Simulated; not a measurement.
Molecular dynamics, with input and output: GaNH$_{3}$Cl (part 1 of 5)

The run: molecular dynamics of GaNH$_{3}$Cl. Method and program: RKS PBE-D4/def2-SVP.

It belongs to a series of runs on one base structure; here: dynamics from the highest image of the converged band. Figures and captions count atoms from 1; the log counts them from 0 in places.

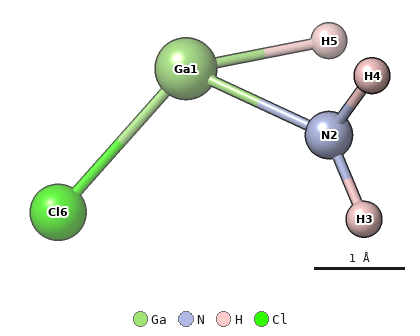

Fig. 1: The input geometry (ball-and-stick view, seen at a tilt; atoms are numbered from 1 in the order of the input). Sticks mark near contacts.

**Input file**
```yaml
crystal:
  periodic: [false, false, false]
  atoms:
    - { symbol: Ga, position_ang: [0.434085, 0.49359, -0.297721] }
    - { symbol: "N", position_ang: [1.013659, -0.049484, 1.528223] }
    - { symbol: H, position_ang: [0.62395, -0.63451, 2.291325] }
    - { symbol: H, position_ang: [1.796917, 0.505043, 1.906814] }
    - { symbol: H, position_ang: [1.813561, -0.348024, 0.12855] }
    - { symbol: Cl, position_ang: [-1.698971, 0.033386, -0.56949] }
basis:
  gaussian: { orbitals: def2-SVP }
hamiltonian:
  xc: pbe
  dispersion: d4
md:
  timestep: 0.5
  n_steps: 200
  ensemble: nve
  temperature: 100.0
  initial_velocities: maxwell_boltzmann
  seed: 7568
```

Hardware: 1 thread of Arm Neoverse V1, 24 GiB of memory available, shared host.

Launched with:
```bash
dft run input.yaml --threads 1 --pin off --max-ram 2048MiB --backend cpu --events-out ev --progress --plain --runs-dir out
```

**What the program printed**
```
Engine: dft, aarch64-unknown-linux-gnu
Functional definition: PBE
  parameter kappa = 0.804
  parameter beta = 0.06672455060314922
  exchange = pbe_x(kappa = kappa, mu = beta*pi^2/3)
  correlation = pbe_c(beta = beta)
896 factors; their error is unknown
mean field evaluation 1: about -66400.8600 eV, gradient 7.3e1 eV
mean field evaluation 2: about -66318.3479 eV, gradient 1.6e2 eV
mean field evaluation 4: about -66408.5561 eV, gradient 3.5e1 eV
mean field evaluation 8: about -66412.6162 eV, gradient 3.3e-1 eV
mean field evaluation 16: about -66412.5722 eV, gradient 7.5e-4 eV
mean field -66412.57218563 eV, -2440.6170117635 hartree, gradient 4.2e-5 eV, S^2 0.000000; 0 other end points of the search recorded, 0 dependent functions left out
the calculation of the forces begins
reference -66412.57221948 eV, -2440.6170130078 hartree; 29, 29 occupied and 50, 50 virtual orbitals, 896 factors
md step     0: t =     0.00 fs  T =   100.0 K  F+E_penalty+E_count = -66412.67995950 eV  E_kin = 0.051704 eV  conserved = -66412.62825550 eV  (29 SCF iters)
these checks for a lower state are left out or cut short: starts, cluster_reference, orbital_swaps, neighbouring_geometries, increment
896 factors; their error is unknown
mean field -66412.57092542 eV, -2440.6169654519 hartree, gradient 1.0e-5 eV, S^2 0.000000; 0 other end points of the search recorded, 0 dependent functions left out
the calculation of the forces begins
reference -66412.57095932 eV, -2440.6169666975 hartree; 29, 29 occupied and 50, 50 virtual orbitals, 896 factors
md step     1: t =     0.50 fs  T =    97.7 K  F+E_penalty+E_count = -66412.67875014 eV  E_kin = 0.050515 eV  conserved = -66412.62823490 eV  (31 SCF iters)
[... from here on the SCF iterations and repeated set-up lines of each step are left out, up to the last step ...]
md step     2: t =     1.00 fs  T =    91.4 K  F+E_penalty+E_count = -66412.67545471 eV  E_kin = 0.047278 eV  conserved = -66412.62817655 eV  (31 SCF iters)
md step     3: t =     1.50 fs  T =    82.9 K  F+E_penalty+E_count = -66412.67098561 eV  E_kin = 0.042885 eV  conserved = -66412.62810102 eV  (31 SCF iters)
md step     4: t =     2.00 fs  T =    74.4 K  F+E_penalty+E_count = -66412.66651607 eV  E_kin = 0.038478 eV  conserved = -66412.62803786 eV  (31 SCF iters)
md step     5: t =     2.50 fs  T =    67.7 K  F+E_penalty+E_count = -66412.66302617 eV  E_kin = 0.035014 eV  conserved = -66412.62801168 eV  (31 SCF iters)
md step     6: t =     3.00 fs  T =    63.6 K  F+E_penalty+E_count = -66412.66092714 eV  E_kin = 0.032898 eV  conserved = -66412.62802934 eV  (31 SCF iters)
md step     7: t =     3.50 fs  T =    61.7 K  F+E_penalty+E_count = -66412.65995517 eV  E_kin = 0.031878 eV  conserved = -66412.62807673 eV  (32 SCF iters)
md step     8: t =     4.00 fs  T =    60.5 K  F+E_penalty+E_count = -66412.65938498 eV  E_kin = 0.031258 eV  conserved = -66412.62812700 eV  (32 SCF iters)
md step     9: t =     4.50 fs  T =    58.6 K  F+E_penalty+E_count = -66412.65843900 eV  E_kin = 0.030284 eV  conserved = -66412.62815478 eV  (32 SCF iters)
md step    10: t =     5.00 fs  T =    55.2 K  F+E_penalty+E_count = -66412.65667918 eV  E_kin = 0.028532 eV  conserved = -66412.62814746 eV  (32 SCF iters)
md step    11: t =     5.50 fs  T =    50.5 K  F+E_penalty+E_count = -66412.65420895 eV  E_kin = 0.026101 eV  conserved = -66412.62810820 eV  (32 SCF iters)
md step    12: t =     6.00 fs  T =    45.6 K  F+E_penalty+E_count = -66412.65163168 eV  E_kin = 0.023580 eV  conserved = -66412.62805198 eV  (32 SCF iters)
md step    13: t =     6.50 fs  T =    42.2 K  F+E_penalty+E_count = -66412.64982175 eV  E_kin = 0.021823 eV  conserved = -66412.62799845 eV  (32 SCF iters)
md step    14: t =     7.00 fs  T =    41.9 K  F+E_penalty+E_count = -66412.64961715 eV  E_kin = 0.021652 eV  conserved = -66412.62796519 eV  (32 SCF iters)
md step    15: t =     7.50 fs  T =    45.6 K  F+E_penalty+E_count = -66412.65154015 eV  E_kin = 0.023577 eV  conserved = -66412.62796304 eV  (32 SCF iters)
md step    16: t =     8.00 fs  T =    53.4 K  F+E_penalty+E_count = -66412.65562333 eV  E_kin = 0.027629 eV  conserved = -66412.62799400 eV  (32 SCF iters)
md step    17: t =     8.50 fs  T =    64.5 K  F+E_penalty+E_count = -66412.66138092 eV  E_kin = 0.033331 eV  conserved = -66412.62805003 eV  (32 SCF iters)
md step    18: t =     9.00 fs  T =    77.0 K  F+E_penalty+E_count = -66412.66793743 eV  E_kin = 0.039823 eV  conserved = -66412.62811470 eV  (30 SCF iters)
md step    19: t =     9.50 fs  T =    89.2 K  F+E_penalty+E_count = -66412.67429039 eV  E_kin = 0.046124 eV  conserved = -66412.62816656 eV  (31 SCF iters)
md step    20: t =    10.00 fs  T =    99.5 K  F+E_penalty+E_count = -66412.67964869 eV  E_kin = 0.051463 eV  conserved = -66412.62818520 eV  (31 SCF iters)
md step    21: t =    10.50 fs  T =   107.5 K  F+E_penalty+E_count = -66412.68374695 eV  E_kin = 0.055587 eV  conserved = -66412.62815972 eV  (31 SCF iters)
md step    22: t =    11.00 fs  T =   113.9 K  F+E_penalty+E_count = -66412.68700987 eV  E_kin = 0.058915 eV  conserved = -66412.62809492 eV  (31 SCF iters)
md step    23: t =    11.50 fs  T =   120.8 K  F+E_penalty+E_count = -66412.69046701 eV  E_kin = 0.062455 eV  conserved = -66412.62801218 eV  (30 SCF iters)
md step    24: t =    12.00 fs  T =   130.5 K  F+E_penalty+E_count = -66412.69541272 eV  E_kin = 0.067470 eV  conserved = -66412.62794286 eV  (30 SCF iters)
md step    25: t =    12.50 fs  T =   145.1 K  F+E_penalty+E_count = -66412.70293504 eV  E_kin = 0.075026 eV  conserved = -66412.62790924 eV  (30 SCF iters)
md step    26: t =    13.00 fs  T =   165.6 K  F+E_penalty+E_count = -66412.71355903 eV  E_kin = 0.085641 eV  conserved = -66412.62791820 eV  (29 SCF iters)
md step    27: t =    13.50 fs  T =   191.9 K  F+E_penalty+E_count = -66412.72717402 eV  E_kin = 0.099223 eV  conserved = -66412.62795124 eV  (30 SCF iters)
md step    28: t =    14.00 fs  T =   223.0 K  F+E_penalty+E_count = -66412.74330245 eV  E_kin = 0.115323 eV  conserved = -66412.62797994 eV  (30 SCF iters)
md step    29: t =    14.50 fs  T =   258.3 K  F+E_penalty+E_count = -66412.76153527 eV  E_kin = 0.133555 eV  conserved = -66412.62798028 eV  (30 SCF iters)
md step    30: t =    15.00 fs  T =   297.8 K  F+E_penalty+E_count = -66412.78190666 eV  E_kin = 0.153963 eV  conserved = -66412.62794369 eV  (30 SCF iters)
md step    31: t =    15.50 fs  T =   342.6 K  F+E_penalty+E_count = -66412.80503699 eV  E_kin = 0.177159 eV  conserved = -66412.62787834 eV  (30 SCF iters)
md step    32: t =    16.00 fs  T =   395.0 K  F+E_penalty+E_count = -66412.83201255 eV  E_kin = 0.204208 eV  conserved = -66412.62780412 eV  (30 SCF iters)
md step    33: t =    16.50 fs  T =   457.1 K  F+E_penalty+E_count = -66412.86408127 eV  E_kin = 0.236337 eV  conserved = -66412.62774414 eV  (30 SCF iters)
md step    34: t =    17.00 fs  T =   531.0 K  F+E_penalty+E_count = -66412.90229129 eV  E_kin = 0.274574 eV  conserved = -66412.62771766 eV  (29 SCF iters, 3 dispersion substeps)
md step    35: t =    17.50 fs  T =   617.8 K  F+E_penalty+E_count = -66412.94718619 eV  E_kin = 0.319451 eV  conserved = -66412.62773545 eV  (29 SCF iters, 3 dispersion substeps)
md step    36: t =    18.00 fs  T =   717.2 K  F+E_penalty+E_count = -66412.99863402 eV  E_kin = 0.370837 eV  conserved = -66412.62779748 eV  (29 SCF iters, 3 dispersion substeps)
md step    37: t =    18.50 fs  T =   827.7 K  F+E_penalty+E_count = -66413.05583026 eV  E_kin = 0.427938 eV  conserved = -66412.62789228 eV  (29 SCF iters, 3 dispersion substeps)
md step    38: t =    19.00 fs  T =   946.7 K  F+E_penalty+E_count = -66413.11747939 eV  E_kin = 0.489480 eV  conserved = -66412.62799950 eV  (29 SCF iters, 3 dispersion substeps)
md step    39: t =    19.50 fs  T =  1071.5 K  F+E_penalty+E_count = -66413.18211671 eV  E_kin = 0.554022 eV  conserved = -66412.62809481 eV  (29 SCF iters, 3 dispersion substeps)
md step    40: t =    20.00 fs  T =  1199.8 K  F+E_penalty+E_count = -66413.24848605 eV  E_kin = 0.620326 eV  conserved = -66412.62815992 eV  (29 SCF iters, 3 dispersion substeps)
md step    41: t =    20.50 fs  T =  1330.0 K  F+E_penalty+E_count = -66413.31583590 eV  E_kin = 0.687650 eV  conserved = -66412.62818625 eV  (29 SCF iters, 3 dispersion substeps)
md step    42: t =    21.00 fs  T =  1461.8 K  F+E_penalty+E_count = -66413.38401813 eV  E_kin = 0.755831 eV  conserved = -66412.62818754 eV  (29 SCF iters, 3 dispersion substeps)
md step    43: t =    21.50 fs  T =  1595.8 K  F+E_penalty+E_count = -66413.45328804 eV  E_kin = 0.825097 eV  conserved = -66412.62819120 eV  (29 SCF iters, 3 dispersion substeps)
md step    44: t =    22.00 fs  T =  1732.3 K  F+E_penalty+E_count = -66413.52388132 eV  E_kin = 0.895653 eV  conserved = -66412.62822805 eV  (29 SCF iters, 3 dispersion substeps)
md step    45: t =    22.50 fs  T =  1870.7 K  F+E_penalty+E_count = -66413.59555931 eV  E_kin = 0.967246 eV  conserved = -66412.62831320 eV  (29 SCF iters, 3 dispersion substeps)
md step    46: t =    23.00 fs  T =  2009.4 K  F+E_penalty+E_count = -66413.66739108 eV  E_kin = 1.038956 eV  conserved = -66412.62843554 eV  (29 SCF iters, 3 dispersion substeps)
md step    47: t =    23.50 fs  T =  2145.6 K  F+E_penalty+E_count = -66413.73791642 eV  E_kin = 1.109352 eV  conserved = -66412.62856444 eV  (29 SCF iters, 3 dispersion substeps)
md step    48: t =    24.00 fs  T =  2276.3 K  F+E_penalty+E_count = -66413.80560235 eV  E_kin = 1.176936 eV  conserved = -66412.62866648 eV  (29 SCF iters, 3 dispersion substeps)
md step    49: t =    24.50 fs  T =  2399.5 K  F+E_penalty+E_count = -66413.86934703 eV  E_kin = 1.240627 eV  conserved = -66412.62871981 eV  (29 SCF iters, 3 dispersion substeps)
md step    50: t =    25.00 fs  T =  2514.5 K  F+E_penalty+E_count = -66413.92880017 eV  E_kin = 1.300078 eV  conserved = -66412.62872249 eV  (29 SCF iters, 3 dispersion substeps)
md step    51: t =    25.50 fs  T =  2622.0 K  F+E_penalty+E_count = -66413.98438378 eV  E_kin = 1.355695 eV  conserved = -66412.62868921 eV  (29 SCF iters, 3 dispersion substeps)
md step    52: t =    26.00 fs  T =  2724.0 K  F+E_penalty+E_count = -66414.03704796 eV  E_kin = 1.408404 eV  conserved = -66412.62864391 eV  (29 SCF iters, 3 dispersion substeps)
md step    53: t =    26.50 fs  T =  2822.4 K  F+E_penalty+E_count = -66414.08788320 eV  E_kin = 1.459273 eV  conserved = -66412.62861042 eV  (29 SCF iters, 3 dispersion substeps)
md step    54: t =    27.00 fs  T =  2918.8 K  F+E_penalty+E_count = -66414.13772927 eV  E_kin = 1.509123 eV  conserved = -66412.62860662 eV  (28 SCF iters, 3 dispersion substeps)
md step    55: t =    27.50 fs  T =  3013.8 K  F+E_penalty+E_count = -66414.18688422 eV  E_kin = 1.558244 eV  conserved = -66412.62864019 eV  (29 SCF iters, 3 dispersion substeps)
md step    56: t =    28.00 fs  T =  3106.7 K  F+E_penalty+E_count = -66414.23497927 eV  E_kin = 1.606273 eV  conserved = -66412.62870653 eV  (29 SCF iters, 3 dispersion substeps)
md step    57: t =    28.50 fs  T =  3195.6 K  F+E_penalty+E_count = -66414.28104754 eV  E_kin = 1.652257 eV  conserved = -66412.62879045 eV  (29 SCF iters, 3 dispersion substeps)
md step    58: t =    29.00 fs  T =  3278.1 K  F+E_penalty+E_count = -66414.32376982 eV  E_kin = 1.694900 eV  conserved = -66412.62886956 eV  (29 SCF iters, 3 dispersion substeps)
md step    59: t =    29.50 fs  T =  3351.6 K  F+E_penalty+E_count = -66414.36183563 eV  E_kin = 1.732914 eV  conserved = -66412.62892162 eV  (29 SCF iters, 3 dispersion substeps)
md step    60: t =    30.00 fs  T =  3414.4 K  F+E_penalty+E_count = -66414.39430760 eV  E_kin = 1.765375 eV  conserved = -66412.62893220 eV  (28 SCF iters, 3 dispersion substeps)
md step    61: t =    30.50 fs  T =  3465.8 K  F+E_penalty+E_count = -66414.42085577 eV  E_kin = 1.791951 eV  conserved = -66412.62890504 eV  (28 SCF iters, 3 dispersion substeps)
md step    62: t =    31.00 fs  T =  3506.2 K  F+E_penalty+E_count = -66414.44173215 eV  E_kin = 1.812871 eV  conserved = -66412.62886122 eV  (29 SCF iters, 3 dispersion substeps)
md step    63: t =    31.50 fs  T =  3536.8 K  F+E_penalty+E_count = -66414.45747501 eV  E_kin = 1.828644 eV  conserved = -66412.62883096 eV  (27 SCF iters, 3 dispersion substeps)
md step    64: t =    32.00 fs  T =  3558.0 K  F+E_penalty+E_count = -66414.46847228 eV  E_kin = 1.839634 eV  conserved = -66412.62883801 eV  (27 SCF iters, 3 dispersion substeps)
md step    65: t =    32.50 fs  T =  3569.8 K  F+E_penalty+E_count = -66414.47461644 eV  E_kin = 1.845731 eV  conserved = -66412.62888541 eV  (27 SCF iters, 3 dispersion substeps)
md step    66: t =    33.00 fs  T =  3570.9 K  F+E_penalty+E_count = -66414.47525145 eV  E_kin = 1.846297 eV  conserved = -66412.62895493 eV  (26 SCF iters, 3 dispersion substeps)
md step    67: t =    33.50 fs  T =  3559.5 K  F+E_penalty+E_count = -66414.46943528 eV  E_kin = 1.840419 eV  conserved = -66412.62901630 eV  (27 SCF iters, 3 dispersion substeps)
md step    68: t =    34.00 fs  T =  3534.2 K  F+E_penalty+E_count = -66414.45637015 eV  E_kin = 1.827326 eV  conserved = -66412.62904437 eV  (26 SCF iters, 3 dispersion substeps)
md step    69: t =    34.50 fs  T =  3494.4 K  F+E_penalty+E_count = -66414.43576416 eV  E_kin = 1.806736 eV  conserved = -66412.62902846 eV  (27 SCF iters, 3 dispersion substeps)
md step    70: t =    35.00 fs  T =  3440.7 K  F+E_penalty+E_count = -66414.40797203 eV  E_kin = 1.778997 eV  conserved = -66412.62897511 eV  (27 SCF iters, 3 dispersion substeps)
md step    71: t =    35.50 fs  T =  3374.9 K  F+E_penalty+E_count = -66414.37388027 eV  E_kin = 1.744977 eV  conserved = -66412.62890283 eV  (27 SCF iters, 3 dispersion substeps)
md step    72: t =    36.00 fs  T =  3299.1 K  F+E_penalty+E_count = -66414.33461545 eV  E_kin = 1.705783 eV  conserved = -66412.62883221 eV  (27 SCF iters, 3 dispersion substeps)
md step    73: t =    36.50 fs  T =  3215.3 K  F+E_penalty+E_count = -66414.29120859 eV  E_kin = 1.662427 eV  conserved = -66412.62878169 eV  (27 SCF iters, 3 dispersion substeps)
md step    74: t =    37.00 fs  T =  3124.6 K  F+E_penalty+E_count = -66414.24431275 eV  E_kin = 1.615553 eV  conserved = -66412.62875934 eV  (27 SCF iters, 3 dispersion substeps)
md step    75: t =    37.50 fs  T =  3027.4 K  F+E_penalty+E_count = -66414.19407228 eV  E_kin = 1.565309 eV  conserved = -66412.62876340 eV  (27 SCF iters, 3 dispersion substeps)
md step    76: t =    38.00 fs  T =  2923.2 K  F+E_penalty+E_count = -66414.14016719 eV  E_kin = 1.511387 eV  conserved = -66412.62877977 eV  (27 SCF iters, 3 dispersion substeps)
md step    77: t =    38.50 fs  T =  2810.7 K  F+E_penalty+E_count = -66414.08204365 eV  E_kin = 1.453257 eV  conserved = -66412.62878663 eV  (27 SCF iters, 3 dispersion substeps)
md step    78: t =    39.00 fs  T =  2689.4 K  F+E_penalty+E_count = -66414.01926931 eV  E_kin = 1.390508 eV  conserved = -66412.62876161 eV  (27 SCF iters, 3 dispersion substeps)
md step    79: t =    39.50 fs  T =  2559.2 K  F+E_penalty+E_count = -66413.95190486 eV  E_kin = 1.323217 eV  conserved = -66412.62868741 eV  (27 SCF iters, 3 dispersion substeps)
md step    80: t =    40.00 fs  T =  2421.9 K  F+E_penalty+E_count = -66413.88076771 eV  E_kin = 1.252201 eV  conserved = -66412.62856629 eV  (28 SCF iters, 3 dispersion substeps)
md step    81: t =    40.50 fs  T =  2280.3 K  F+E_penalty+E_count = -66413.80741742 eV  E_kin = 1.178999 eV  conserved = -66412.62841845 eV  (28 SCF iters, 3 dispersion substeps)
md step    82: t =    41.00 fs  T =  2138.3 K  F+E_penalty+E_count = -66413.73384400 eV  E_kin = 1.105566 eV  conserved = -66412.62827849 eV  (28 SCF iters, 3 dispersion substeps)
md step    83: t =    41.50 fs  T =  1999.4 K  F+E_penalty+E_count = -66413.66194669 eV  E_kin = 1.033767 eV  conserved = -66412.62817944 eV  (28 SCF iters, 3 dispersion substeps)
md step    84: t =    42.00 fs  T =  1866.2 K  F+E_penalty+E_count = -66413.59303640 eV  E_kin = 0.964902 eV  conserved = -66412.62813481 eV  (29 SCF iters, 3 dispersion substeps)
md step    85: t =    42.50 fs  T =  1739.7 K  F+E_penalty+E_count = -66413.52762068 eV  E_kin = 0.899487 eV  conserved = -66412.62813389 eV  (27 SCF iters, 3 dispersion substeps)
md step    86: t =    43.00 fs  T =  1619.6 K  F+E_penalty+E_count = -66413.46555791 eV  E_kin = 0.837409 eV  conserved = -66412.62814893 eV  (28 SCF iters, 3 dispersion substeps)
md step    87: t =    43.50 fs  T =  1505.4 K  F+E_penalty+E_count = -66413.40648275 eV  E_kin = 0.778334 eV  conserved = -66412.62814831 eV  (29 SCF iters, 3 dispersion substeps)
md step    88: t =    44.00 fs  T =  1396.7 K  F+E_penalty+E_count = -66413.35028033 eV  E_kin = 0.722167 eV  conserved = -66412.62811367 eV  (28 SCF iters, 3 dispersion substeps)
md step    89: t =    44.50 fs  T =  1294.5 K  F+E_penalty+E_count = -66413.29737019 eV  E_kin = 0.669325 eV  conserved = -66412.62804526 eV  (29 SCF iters, 3 dispersion substeps)
md step    90: t =    45.00 fs  T =  1200.6 K  F+E_penalty+E_count = -66413.24871143 eV  E_kin = 0.620754 eV  conserved = -66412.62795763 eV  (29 SCF iters, 3 dispersion substeps)
md step    91: t =    45.50 fs  T =  1117.3 K  F+E_penalty+E_count = -66413.20557581 eV  E_kin = 0.577702 eV  conserved = -66412.62787343 eV  (29 SCF iters, 3 dispersion substeps)
md step    92: t =    46.00 fs  T =  1047.1 K  F+E_penalty+E_count = -66413.16919242 eV  E_kin = 0.541379 eV  conserved = -66412.62781340 eV  (28 SCF iters, 3 dispersion substeps)
md step    93: t =    46.50 fs  T =   991.4 K  F+E_penalty+E_count = -66413.14040532 eV  E_kin = 0.512611 eV  conserved = -66412.62779480 eV  (29 SCF iters, 3 dispersion substeps)
md step    94: t =    47.00 fs  T =   950.8 K  F+E_penalty+E_count = -66413.11943232 eV  E_kin = 0.491612 eV  conserved = -66412.62782017 eV  (29 SCF iters, 3 dispersion substeps)
md step    95: t =    47.50 fs  T =   924.4 K  F+E_penalty+E_count = -66413.10581163 eV  E_kin = 0.477931 eV  conserved = -66412.62788104 eV  (28 SCF iters, 3 dispersion substeps)
md step    96: t =    48.00 fs  T =   910.1 K  F+E_penalty+E_count = -66413.09853731 eV  E_kin = 0.470579 eV  conserved = -66412.62795870 eV  (29 SCF iters, 3 dispersion substeps)
md step    97: t =    48.50 fs  T =   905.8 K  F+E_penalty+E_count = -66413.09636077 eV  E_kin = 0.468333 eV  conserved = -66412.62802780 eV  (29 SCF iters, 3 dispersion substeps)
md step    98: t =    49.00 fs  T =   909.2 K  F+E_penalty+E_count = -66413.09817837 eV  E_kin = 0.470111 eV  conserved = -66412.62806706 eV  (28 SCF iters, 3 dispersion substeps)
md step    99: t =    49.50 fs  T =   919.3 K  F+E_penalty+E_count = -66413.10336415 eV  E_kin = 0.475297 eV  conserved = -66412.62806730 eV  (29 SCF iters, 3 dispersion substeps)
md step   100: t =    50.00 fs  T =   935.8 K  F+E_penalty+E_count = -66413.11190582 eV  E_kin = 0.483868 eV  conserved = -66412.62803831 eV  (28 SCF iters, 3 dispersion substeps)
md step   101: t =    50.50 fs  T =   959.8 K  F+E_penalty+E_count = -66413.12424815 eV  E_kin = 0.496240 eV  conserved = -66412.62800827 eV  (29 SCF iters, 3 dispersion substeps)
md step   102: t =    51.00 fs  T =   991.9 K  F+E_penalty+E_count = -66413.14086813 eV  E_kin = 0.512861 eV  conserved = -66412.62800717 eV  (29 SCF iters, 3 dispersion substeps)
md step   103: t =    51.50 fs  T =  1032.3 K  F+E_penalty+E_count = -66413.16178108 eV  E_kin = 0.533723 eV  conserved = -66412.62805760 eV  (29 SCF iters, 3 dispersion substeps)
md step   104: t =    52.00 fs  T =  1079.3 K  F+E_penalty+E_count = -66413.18621051 eV  E_kin = 0.558053 eV  conserved = -66412.62815718 eV  (28 SCF iters, 3 dispersion substeps)
md step   105: t =    52.50 fs  T =  1130.2 K  F+E_penalty+E_count = -66413.21262950 eV  E_kin = 0.584350 eV  conserved = -66412.62827966 eV  (29 SCF iters, 3 dispersion substeps)
md step   106: t =    53.00 fs  T =  1181.3 K  F+E_penalty+E_count = -66413.23916041 eV  E_kin = 0.610772 eV  conserved = -66412.62838880 eV  (29 SCF iters, 3 dispersion substeps)
md step   107: t =    53.50 fs  T =  1229.4 K  F+E_penalty+E_count = -66413.26412981 eV  E_kin = 0.635674 eV  conserved = -66412.62845616 eV  (28 SCF iters, 3 dispersion substeps)
md step   108: t =    54.00 fs  T =  1272.7 K  F+E_penalty+E_count = -66413.28651230 eV  E_kin = 0.658041 eV  conserved = -66412.62847112 eV  (27 SCF iters, 3 dispersion substeps)
```

Run time: the PBE-D4/def2-SVP dynamics run behind this (6 atoms in its input) took 6.5 min on one thread of Arm Neoverse V1. The machine was shared with other jobs. The program was a development build.
